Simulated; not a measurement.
# MoI4: a trial structure relaxed

The task: take a trial cell of MoI4 to zero force and stress.

Program: an electronic-structure code. Level of theory: DFT PBE, scalar-relativistic, plane waves, PAW. These are calculated values, not measurements.

1 further run of the same task is left out (it didn't finish).

## (1) The structure to begin with

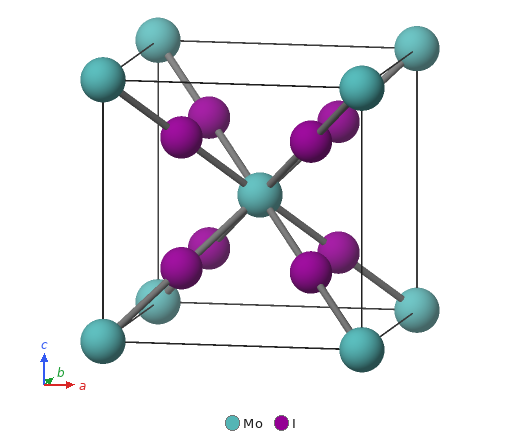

Start, viewed slightly off an axis; molybdenum teal, iodine purple. Atoms on the faces are drawn again on the opposite ones. The cell drawn here is the conventional one.

As a file:

```
CELL_PARAMETERS angstrom
-3.63262 3.63262 3.63262
3.63262 -3.63262 3.63262
3.63262 3.63262 -3.63262
ATOMIC_POSITIONS crystal
Mo 0.00000 0.00000 0.00000
I 0.50000 0.50000 0.50000
I 0.50000 0.00000 0.00000
I 0.00000 0.00000 0.50000
I 0.00000 0.50000 0.00000
```

Recipe of the guess: species swapped into a database cell of Hg4Pt (Im-3m, No. 229), with I on the Hg sites and Mo on the Pt sites. Lengths come from tabulated atomic sizes and are only a guess.

## (2) Probe: one point on a coarse mesh

Contents of input.yaml:

```yaml
crystal:
  lattice:
    - [-3.63262447, 3.63262447, 3.63262447]
    - [3.63262447, -3.63262447, 3.63262447]
    - [3.63262447, 3.63262447, -3.63262447]
  atoms:
    - { symbol: Mo, position: [0.0, 0.0, 0.0], spin: 1.0 }
    - { symbol: I, position: [0.5, 0.5, 0.5] }
    - { symbol: I, position: [0.5, 0.0, 0.0] }
    - { symbol: I, position: [0.0, 0.0, 0.5] }
    - { symbol: I, position: [0.0, 0.5, 0.0] }
basis:
  ecutwfc: 420
kpoints:
  mp_grid: { grid: [4, 4, 4] }
hamiltonian:
  xc: pbe
scf:
  occupations: { method: gaussian, width: 0.1 }
  lower_state_search: "off"
output:
  forces: true
  stress: true
  eigenvalues: true
  populations: true
magnetization:
  spin_polarized: true
```

The run is started by

```
$ dft run input.yaml --threads 1 --pin off --max-ram 2048MiB --backend cpu --events-out ev --progress --plain --runs-dir out
```

Output, shortened:

```text
Warning: RAYON_NUM_THREADS=1 ignored (pool sized by the plan → 1); use --threads N
[...]
Pseudopotentials: kind: paw
Pseudopotential: Mo, paw, valence charge 14, recommended cutoff 420 eV (normal), Mo.paw
Pseudopotential: I, paw, valence charge 17, recommended cutoff 420 eV (normal), I.paw
Functional definition: PBE
[...]
Crystal: 5 atoms, lattice volume = 191.744 Å³
Basis set: ecut = 420 eV, 3781 PW (Γ), exchange–correlation on 90×90×90 points (8 copies of the dense FFT grid, shifted against one another)
Bands: 50, of which v1, the nominal top of the filled ones, is band 41 counted from 1 (40 counted from 0)
Symmetry: 48 space group operations
Space group: Im-3m (ITA 229), of the structure as read, at distance tolerance 5.8e-5 Å
Magnetic group: BNS 229.140 (UNI 1642), of the structure as read, at distance tolerance 5.8e-5 Å
k-points: 8 of 64
[...]
Starting moments: Σ|m| = 1 μB on 1 of 5 sites
[...]
SCF iter   1: F=—  HF=-35004.461865 eV  |F-HF|=—  |Δ(HF+E_count)|=         —  Δρ=1.99e-2 (↑1.35e-2 ↓1.99e-2)  dr2=7.01e-1  dr2_m=3.95e-1  M=2.470 μB ∫|m|=2.539 μB  β_m=1.00  ethr=8.61e-4  ⟨swp⟩=1.5  Hψ=4166  notcnv=0
[...]
spin=Collinear: Kerker preconditioning applied to the charge; magnetization (m = ρ↑ − ρ↓) channel mixes plain (no charge-response kernel on spin).
[...]
SCF converged after 12 iterations
Magnetization: 2.8088 μB (42.4044 up, 39.5956 down)
Absolute magnetization: 4.0400 μB (∫|ρ↑−ρ↓|, with the PAW one-centre terms)
Spin contamination: 0.5009 ħ² per cell (⟨S²⟩ above its minimum at these occupations)
Per-site moments (μB) at R_I (Å): [(2.980054593166711, 1.2977023427894552), (-0.13583775790481384, 1.2977023427894552), (-0.1358377579048146, 1.2977023427894552), (-0.13583775790481398, 1.2977023427894552), (-0.13583775790481328, 1.2977023427894552)]
Free energy (F): -35005.250327 eV
[...]
E sigma→0 (E₀):  -35005.239857 eV
Entropy (-TS):   -0.020941 eV (-4.188 meV/atom)
Fermi energy:    6.332465 eV
[...]
--- Forces (eV/Å), atoms counted from 1 ---
  atom   1  Mo    -0.00000000     0.00000000     0.00000000
  atom   2  I      0.00000000     0.00000000     0.00000000
  atom   3  I      0.00000000    -0.00000000    -0.00000000
  atom   4  I      0.00000000    -0.00000000    -0.00000000
  atom   5  I      0.00000000    -0.00000000     0.00000000
[...]
--- Stress (GPa, compression-positive) ---
       -1.440765       0.000000       0.000000
       -0.000000      -1.440765       0.000000
       -0.000000       0.000000      -1.440765
  P = ⅓ Tr σ = -1.4408 GPa (-14.408 kbar)
--- Band table (eV; the first three rows and the last of 16) ---
[...]
--- Löwdin populations: 5 sites ---
  site symbol       q [e]    m [muB]
     0     Mo     13.4701     3.4213
     1      I     17.0816    -0.1658
     2      I     17.0816    -0.1658
     3      I     17.0816    -0.1658
     4      I     17.0816    -0.1658
  spilling = 0.002483 (of n_electrons = 82.000000)
```

Run time: 14 s. Hardware: 1 thread of Arm Neoverse V1, shared host; peak memory 0.52 GiB.

By site:

```csv
atom,moment in the atom's sphere (μB),Löwdin electrons
Mo1,2.98,13.47
I2,-0.14,17.08
I3,-0.14,17.08
I4,-0.14,17.08
I5,-0.14,17.08
```

The Löwdin counts miss 0.20 of the 82 electrons, which the atomic orbitals do not span, so they are no charges.

The probe gives pressure -1.4 GPa, largest force 0.00 eV/Å, gap on this mesh none (metal). The coarse relaxation is skipped.

## (3) Full relaxation

Contents of input.yaml:

```yaml
crystal:
  lattice:
    - [-3.63262447, 3.63262447, 3.63262447]
    - [3.63262447, -3.63262447, 3.63262447]
    - [3.63262447, 3.63262447, -3.63262447]
  atoms:
    - { symbol: Mo, position: [0.0, 0.0, 0.0], spin: 3.28 }
    - { symbol: I, position: [0.5, 0.5, 0.5], spin: -0.15 }
    - { symbol: I, position: [0.5, 0.0, 0.0], spin: -0.15 }
    - { symbol: I, position: [0.0, 0.0, 0.5], spin: -0.15 }
    - { symbol: I, position: [0.0, 0.5, 0.0], spin: -0.15 }
basis:
  ecutwfc: 420
kpoints:
  mp_grid: { grid: [8, 8, 8] }
hamiltonian:
  xc: pbe
scf:
  occupations: { method: gaussian, width: 0.1 }
output:
  forces: true
  stress: true
  eigenvalues: true
  populations: true
magnetization:
  spin_polarized: true
relax:
  adjacent_minimum: "off"
  f_tol: 0.01
  max_steps: 80
  cell: { stress_tol: 0.05 }
```

The run is started by

```
$ dft run input.yaml --threads 1 --pin off --max-ram 2048MiB --backend cpu --events-out ev --progress --plain --runs-dir out
```

Output:

```text
Warning: RAYON_NUM_THREADS=1 ignored (pool sized by the plan → 1); use --threads N
Engine: dft, aarch64-unknown-linux-gnu
[... 4 set-up lines as earlier in the session ...]
  parameter kappa = 0.804
  parameter beta = 0.06672455060314922
  exchange = pbe_x(kappa = kappa, mu = beta*pi^2/3)
  correlation = pbe_c(beta = beta)
Crystal: 5 atoms, lattice volume = 191.744 Å³
Basis set: ecut = 420 eV, 3781 PW (Γ), exchange–correlation on 90×90×90 points (8 copies of the dense FFT grid, shifted against one another)
Bands: 52, of which v1, the nominal top of the filled ones, is band 41 counted from 1 (40 counted from 0)
[... 2 set-up lines as earlier in the session ...]
Magnetic group: BNS 229.140 (UNI 1642), of the structure as read, at distance tolerance 5.8e-5 Å
k-points: 29 of 512
Non-local potential: Mo, projectors of the file, l = 0: 3, l = 1: 2, l = 2: 2, l = 3: 1
Non-local potential: I, projectors of the file, l = 0: 2, l = 1: 2, l = 2: 2, l = 3: 2
PAW form: soft (Blöchl's): semilocal exchange-correlation on the pseudo side does not see the compensation charge
PAW one-centre angular grid: Mo, 590 points (default); XC on 64 Gauss nodes
PAW one-centre angular grid: I, 590 points (default); XC on 64 Gauss nodes
Initial density: superposition of atomic densities (chi_scale 0.1, normalization cell, long waves kept (reshape's long-wave potential 0.00 eV rms))
Starting moments: Σ|m| = 3.88 μB on 5 of 5 sites
Initial wavefunctions: pseudopotential atomic-orbital guess
Functional: x = pbe(κ = 0.804, μ = 0.2195149727645171), c = pbe(β = 0.06672455060314922)
iter 1 solved again at ethr=2.81e-4 eV; its pass at ethr=3.10e-3 eV (dr2=2.31e-1 eV) is discarded
SCF iter   1: F=—  HF=-35005.086401 eV  |F-HF|=—  |Δ(HF+E_count)|=         —  Δρ=1.01e-2 (↑1.01e-2 ↓7.46e-3)  dr2=2.37e-1  dr2_m=7.55e-2  M=3.135 μB ∫|m|=3.674 μB  β_m=0.30  ethr=2.81e-4  ⟨swp⟩=2.9  Hψ=17638  notcnv=0
Mixer restart at iter 1: flushing history
preconditioner: auto → Kerker (q_TF=auto, 2.368 Å⁻¹)  [metal: Δε(μ)=0.019 eV  Ē_g=8.755 eV  σ=0.100 eV  W_gap=0.11  n_scr=42 (ndim 8)  ℏωp=15.6 eV  f_vac=0.124  D(μ)=3.66/eV (n_scr^D=18)]
spin=Collinear: Kerker preconditioning applied to the charge; magnetization (m = ρ↑ − ρ↓) channel mixes plain (no charge-response kernel on spin).
SCF iter   2: F=—  HF=-35005.180384 eV  |F-HF|=—  |Δ(HF+E_count)|=         —  Δρ=7.92e-3 (↑7.92e-3 ↓6.44e-3)  dr2=1.25e-1  dr2_m=5.90e-2  M=3.228 μB ∫|m|=3.872 μB  β_m=0.30  ethr=2.81e-4  ⟨swp⟩=1.5  Hψ=3275  notcnv=0
Mixer restart at iter 2: flushing history
SCF iter   3: F=—  HF=-35005.193232 eV  |F-HF|=—  |Δ(HF+E_count)|=   1.28e-2  Δρ=5.63e-3 (↑5.63e-3 ↓4.82e-3)  dr2=6.60e-2  dr2_m=3.00e-2  M=3.216 μB ∫|m|=3.886 μB  β_m=0.65  ethr=1.53e-4  ⟨swp⟩=1.2  Hψ=3039  notcnv=0
SCF iter   4: F=—  HF=-35005.245363 eV  |F-HF|=—  |Δ(HF+E_count)|=   5.21e-2  Δρ=9.86e-4 (↑9.86e-4 ↓9.79e-4)  dr2=1.18e-2  dr2_m=3.88e-4  M=3.193 μB ∫|m|=3.937 μB  β_m=0.82  ethr=8.04e-5  ⟨swp⟩=2.4  Hψ=5892  notcnv=0
SCF iter   5: F=—  HF=-35005.247082 eV  |F-HF|=—  |Δ(HF+E_count)|=   1.72e-3  Δρ=3.80e-4 (↑3.80e-4 ↓2.63e-4)  dr2=6.39e-4  dr2_m=7.55e-5  M=3.204 μB ∫|m|=3.958 μB  β_m=0.91  ethr=1.44e-5  ⟨swp⟩=2.0  Hψ=3928  notcnv=0  defer=1
SCF iter   6: F=—  HF=-35005.248025 eV  |F-HF|=—  |Δ(HF+E_count)|=   9.43e-4  Δρ=1.95e-4 (↑1.95e-4 ↓9.14e-5)  dr2=2.21e-4  dr2_m=1.00e-5  M=3.210 μB ∫|m|=3.966 μB  β_m=0.96  ethr=7.79e-7  ⟨swp⟩=2.0  Hψ=4855  notcnv=0  defer=1
SCF iter   7: F=—  HF=-35005.248185 eV  |F-HF|=—  |Δ(HF+E_count)|=   1.60e-4  Δρ=5.33e-5 (↑5.33e-5 ↓3.28e-5)  dr2=2.07e-5  dr2_m=7.90e-7  M=3.210 μB ∫|m|=3.967 μB  β_m=0.98  ethr=2.69e-7  ⟨swp⟩=2.5  Hψ=4771  notcnv=0  defer=1
SCF iter   8: F=—  HF=-35005.248223 eV  |F-HF|=—  |Δ(HF+E_count)|=   3.72e-5  Δρ=3.07e-5 (↑3.07e-5 ↓1.70e-5)  dr2=9.82e-6  dr2_m=1.71e-7  M=3.210 μB ∫|m|=3.967 μB  β_m=0.99  ethr=2.52e-8  ⟨swp⟩=2.1  Hψ=4183  notcnv=0  defer=1
SCF iter   9: F=—  HF=-35005.248231 eV  |F-HF|=—  |Δ(HF+E_count)|=   8.14e-6  Δρ=9.21e-6 (↑9.21e-6 ↓7.85e-6)  dr2=1.46e-6  dr2_m=4.90e-9  M=3.211 μB ∫|m|=3.968 μB  β_m=0.92  ethr=1.20e-8  ⟨swp⟩=2.0  Hψ=4052  notcnv=0  defer=2
SCF iter  10: F=—  HF=-35005.248232 eV  |F-HF|=—  |Δ(HF+E_count)|=   1.23e-6  Δρ=8.41e-6 (↑8.41e-6 ↓4.48e-6)  dr2=1.04e-6  dr2_m=8.84e-9  M=3.211 μB ∫|m|=3.968 μB  β_m=0.96  ethr=1.78e-9  ⟨swp⟩=2.0  Hψ=3648  notcnv=0  defer=2
SCF iter  11: F=—  HF=-35005.248232 eV  |F-HF|=—  |Δ(HF+E_count)|=   8.42e-8  Δρ=2.21e-6 (↑2.21e-6 ↓1.15e-6)  dr2=7.89e-8  dr2_m=7.59e-10  M=3.210 μB ∫|m|=3.968 μB  β_m=0.98  ethr=1.27e-9  ⟨swp⟩=2.0  Hψ=3494  notcnv=0  defer=2
iter 12 did not close the SCF: its close was put off until two iterations running show no level that it waits for move by more than its bar (scf_convergence_deferred on its scf_iter line)
SCF iter  12: F=-35005.248232 eV  HF=-35005.248232 eV  |F-HF|=1.14e-9  |Δ(HF+E_count)|=   1.01e-9  Δρ=2.82e-7 (↑2.82e-7 ↓2.56e-7)  dr2=1.16e-9  dr2_m=5.56e-12  M=3.210 μB ∫|m|=3.968 μB  β_m=0.99  ethr=9.62e-11  ⟨swp⟩=8.9  Hψ=12172  notcnv=0
iter 13 did not close the SCF: its close was put off until two iterations running show no level that it waits for move by more than its bar (scf_convergence_deferred on its scf_iter line)
SCF iter  13: F=-35005.248232 eV  HF=-35005.248232 eV  |F-HF|=5.09e-10  |Δ(HF+E_count)|=   1.41e-9  Δρ=2.81e-7 (↑2.81e-7 ↓1.18e-7)  dr2=8.01e-10  dr2_m=1.64e-11  M=3.210 μB ∫|m|=3.968 μB  β_m=1.00  ethr=1.42e-12  ⟨swp⟩=1.0  Hψ=7249  notcnv=0
SCF iter  14: F=-35005.248232 eV  HF=-35005.248232 eV  |F-HF|=2.91e-11  |Δ(HF+E_count)|=  1.02e-10  Δρ=6.88e-8 (↑6.88e-8 ↓3.28e-8)  dr2=4.68e-11  dr2_m=9.38e-13  M=3.210 μB ∫|m|=3.968 μB  ethr=1.00e-12  ⟨swp⟩=1.0  Hψ=6879  notcnv=0
SCF 1 converged in 14 iterations: F = -35005.248232 eV  dr2 = 4.68e-11
relax step   1: F+E_penalty+E_count = -35005.24823196 eV  Δ(F+E_penalty+E_count) = +0.000e0 eV  max|allowed force component| = 1.914e-29 eV/Å  Δτ_max = 0.0000 Å  P = -1.393 GPa  Ω = 191.744 Å³  (14 SCF iters, dr2 threshold 1.00e-7 eV, accepted)
[... 22 lines left out ...]
relax step   2: F+E_penalty+E_count = -35005.29112451 eV  Δ(F+E_penalty+E_count) = -4.289e-2 eV  max|allowed force component| = 2.330e-29 eV/Å  Δτ_max = 0.0000 Å  P = -0.144 GPa  Ω = 183.325 Å³  energy of the carried Pulay correction = +9.431e-4 eV  (11 SCF iters, dr2 threshold 5.00e-7 eV, accepted)
[... 13 lines left out ...]
relax step   3: F+E_penalty+E_count = -35005.29160030 eV  Δ(F+E_penalty+E_count) = -4.758e-4 eV  max|allowed force component| = 1.333e-29 eV/Å  Δτ_max = 0.0000 Å  P = +0.016 GPa  Ω = 182.403 Å³  energy of the carried Pulay correction = +1.049e-3 eV  (8 SCF iters, dr2 threshold 5.17e-8 eV, accepted)
[... 11 lines left out ...]
relax step   4: F+E_penalty+E_count = -35005.29050743 eV  Δ(F+E_penalty+E_count) = +1.093e-3 eV  max|allowed force component| = 1.935e-29 eV/Å  Δτ_max = 0.0000 Å  P = +0.017 GPa  Ω = 182.403 Å³  stress off target by 1.70e-2 GPa  SCF on the basis re-selected at this cell (its energy is not comparable with the rows above)  (6 SCF iters)
basis re-selected at this cell: Δ(F+E_penalty+E_count) = +1.093e-3 eV, ΔP = +0.001 GPa vs the last step (what re-selecting the basis moved, of the pressure what is left beyond the Pulay correction that the steps carried, after the strain that the cell walked since its last selection, with what the two solves' SCF thresholds leave and, on support functions, any second-order correction that the steps lacked; it is no measure of the basis error at this ecutwfc). This SCF's stress stands 1.70e-2 GPa from its target on what of the cell is left free (relax.cell.stress_tol is 5.00e-2 GPa) and its largest allowed force component is 1.94e-29 eV/Å (relax.f_tol is 1.00e-2 eV/Å): within both
SCF converged after 6 iterations
Magnetization: 3.2260 μB (42.6130 up, 39.3870 down)
Absolute magnetization: 3.8601 μB (∫|ρ↑−ρ↓|, with the PAW one-centre terms)
Spin contamination: 0.2643 ħ² per cell (⟨S²⟩ above its minimum at these occupations)
Per-site moments (μB) at R_I (Å): [(2.9617019041088612, 1.2762786114887066), (-0.05707861946417621, 1.2762786114887068), (-0.05707861946417594, 1.2762786114887066), (-0.05707861946417588, 1.2762786114887068), (-0.05707861946417628, 1.2762786114887066)]
Free energy (F): -35005.290507 eV
Harris-Foulkes:  -35005.290507 eV  (|F-HF|=2.91e-11)
Internal energy: -35005.274121 eV  (E = F + TS)
E sigma→0 (E₀):  -35005.282314 eV
Entropy (-TS):   -0.016387 eV (-3.277 meV/atom)
Fermi energy:    7.035452 eV
--- Per-component energies (eV) ---
  E_band       = -1710.842401
  E_kinetic    = 1193.031499
  E_local      = -9309.060019  (includes V_loc(G=0)·N_el)
  E_nonlocal   = -219.342520
  E_hartree    = 4583.291478
  E_xc         = -692.323148
  E_vxc        = -738.547937  (∫ρ·V_xc dr)
  E_paw        = -22462.991321  (= ΣΔE_a)
  E_vpaw       = -1803.506172  (= ΣTr[D̂ρ^β])
  E_aug_tail   = -0.000022  (compensation charges beyond the density's cutoff)
  E_ewald      = -8097.880068
  E_smearing   = -0.016387  (= −TS)
  E_closure    = 0.000000  (closes the sum)
  Σ components = -35005.290507   (vs F -35005.290507, Δ=0.00e0)
--- Forces (eV/Å), atoms counted from 1 ---
  atom   1  Mo    -0.00000000     0.00000000    -0.00000000
  atom   2  I      0.00000000    -0.00000000     0.00000000
  atom   3  I      0.00000000    -0.00000000    -0.00000000
  atom   4  I      0.00000000     0.00000000    -0.00000000
  atom   5  I      0.00000000    -0.00000000     0.00000000
  max |Σ_I F_I| component: 5.54e-29 eV/Å
--- Stress (GPa, compression-positive) ---
        0.016984      -0.000000       0.000000
       -0.000000       0.016984      -0.000000
        0.000000      -0.000000       0.016984
  P = ⅓ Tr σ = 0.0170 GPa (0.170 kbar)
--- Band table (eV; the first three rows and the last of 58) ---
  k-point 0 ↑: bands = ["-54.9349", "-37.9193", "-37.9172", "-37.9172", "-37.9172", "-37.8839", "-37.8839", "-37.8805", "-37.8805", "-37.8805", "-37.8762", "-37.8762", "-37.8762", "-37.7761", "-37.7761", "-37.7732", "-37.7732", "-37.7732", "-37.7715", "-37.7715", "-37.7715", "-29.1078", "-29.1078", "-29.1078", "-6.3606", "-4.9845", "-4.9845", "-4.9845", "2.8089", "2.8089", "2.8089", "3.6037", "3.6037", "3.6037", "5.4080", "5.4080", "5.9815", "5.9815", "5.9815", "6.4489", "6.4489", "6.4489", "7.0275", "7.5439", "7.7750", "7.7750", "11.3930", "11.3930", "11.8789", "13.9711", "13.9711", "16.0485"]
[... 3 lines left out ...]
--- Relaxed structure (3 steps of the walk, 3 accepted, 1 SCFs on fresh bases) ---
  F+E_penalty+E_count = -35005.29050743 eV   max|allowed force component| = 1.935e-29 eV/Å   (the final SCF, on the basis selected at the relaxed cell)
  cell:  # Å, volume = 182.4033 Å³
    - [-3.5726535752919597, 3.5726535752919597, 3.5726535752919597]
    - [3.5726535752919597, -3.5726535752919597, 3.5726535752919597]
    - [3.5726535752919597, 3.5726535752919597, -3.5726535752919597]
  atoms:
    - { symbol: Mo, position: [-6.6271987384031e-37, -8.283998423623942e-37, -1.601573028491491e-36] }
    - { symbol: I, position: [0.5, 0.5, 0.5] }
    - { symbol: I, position: [0.5, 0.0, 0.0] }
    - { symbol: I, position: [0.0, 0.0, 0.5] }
    - { symbol: I, position: [0.0, 0.5, 0.0] }
--- Löwdin populations: 5 sites ---
  site symbol       q [e]    m [muB]
     0     Mo     13.5279     3.4358
     1      I     17.0633    -0.0673
     2      I     17.0633    -0.0673
     3      I     17.0633    -0.0673
     4      I     17.0633    -0.0673
  spilling = 0.002671 (of n_electrons = 82.000000)
```

It took 3.2 min on 1 thread of Arm Neoverse V1, shared host; peak memory 0.74 GiB.

Step by step:

```
step  energy from step 1 (eV/cell)  largest force component (eV/Å)  pressure (GPa)  volume (Å³)
   1                        0.0000                          0.0000           -1.39       191.74
   2                       -0.0429                          0.0000           -0.14       183.33
   3                       -0.0434                          0.0000            0.02       182.40
   4                       -0.0423                          0.0000            0.02       182.40
```

Step 1 is the start. Step 4 repeats the geometry before it on a plane-wave basis chosen anew for that cell, so its energy need not be comparable with the rows above.

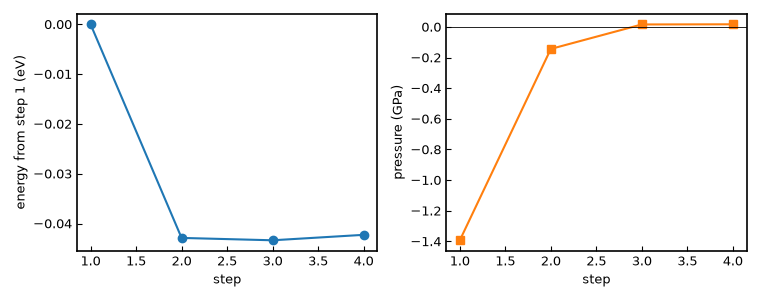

Energy and pressure along the relaxation.

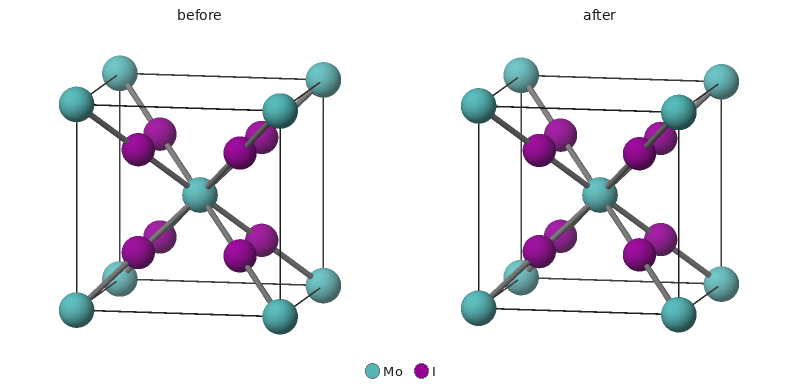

Before and after, at one scale. The change is too small to see at this scale.

Lengths and angles in the start's conventional setting:

|  | before | after | change |
| --- | --- | --- | --- |
| a (Å) | 7.265 | 7.145 | -1.7 % |
| b (Å) | 7.265 | 7.145 | -1.7 % |
| c (Å) | 7.265 | 7.145 | -1.7 % |
| volume (Å³/atom) | 38.35 | 36.48 | -4.9 % |
| shortest distance (Å) | 3.146 | 3.094 | -1.7 % |
| space group (0.01 Å) | Im-3m | Im-3m | same |

Forces and stress were held to the start's 48 operations: a distortion of lower symmetry was not tested.

Per atom:

```csv
atom,moment in the atom's sphere (μB),Löwdin electrons
Mo1,2.96,13.53
I2,-0.06,17.06
I3,-0.06,17.06
I4,-0.06,17.06
I5,-0.06,17.06
```

The Löwdin counts miss 0.22 of the 82 electrons, which the atomic orbitals do not span, so they are no charges.

## (4) Outcome

| quantity | value |
| --- | --- |
| symmetry at the end (tolerance 0.05 Å) | space group Im-3m (No. 229) |
| conventional cell | a = 7.145 Å, b = 7.145 Å, c = 7.145 Å, α = 90.00°, β = 90.00°, γ = 90.00° |
| volume | 36.48 Å³/atom |
| energy over the elements | +0.47 eV/atom |
| gap on the mesh | none (metal) |
| total moment | 3.23 μB/cell |

The space group Im-3m (No. 229) is kept, and the volume per atom shrinks by 4.9 % from the first guess. The formation energy is positive, so the separate elements lie lower. No finished test with a distortion of lower symmetry is shown, so the end may be a saddle point. Spin-orbit coupling is left out for I. Other magnetic orders were not searched.
